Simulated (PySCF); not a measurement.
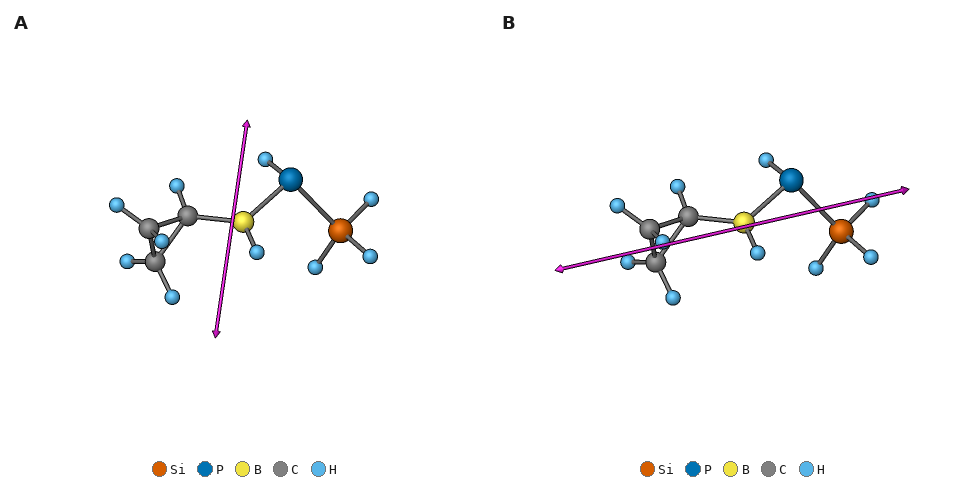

The double arrows show the directions of two transition dipoles from the ground state (lengths mean nothing). The geometry was computed by an optimisation with GFN2-xTB. No frequency run is at hand to confirm it as a minimum. Method: TDDFT ωB97X-D/def2-SVPD, vertical, gas phase, core orbitals frozen in the response (PySCF 2.14.0).

> One belongs to singlet state 2 and one to singlet state 5. Which is which?

A: state 5, 6.73 eV (184 nm), oscillator strength 0.042, mainly HOMO → LUMO+2 (weight 0.51).
B: state 2, 5.98 eV (207 nm), oscillator strength 0.19, mainly HOMO−1 → LUMO (weight 0.86).

The geometry is semi-empirical. Around B, P, Si such bond lengths and angles can be off by a tenth of an ångström or more and by several degrees, and values that hang on the shape move with them.

The TDDFT wB97X-D/def2-SVPD run behind this (16 atoms in its input) took 43 s (wall time) on one thread of Arm Neoverse V1, with a peak memory of 0.87 GiB. The host was shared with other jobs, which can slow a run.
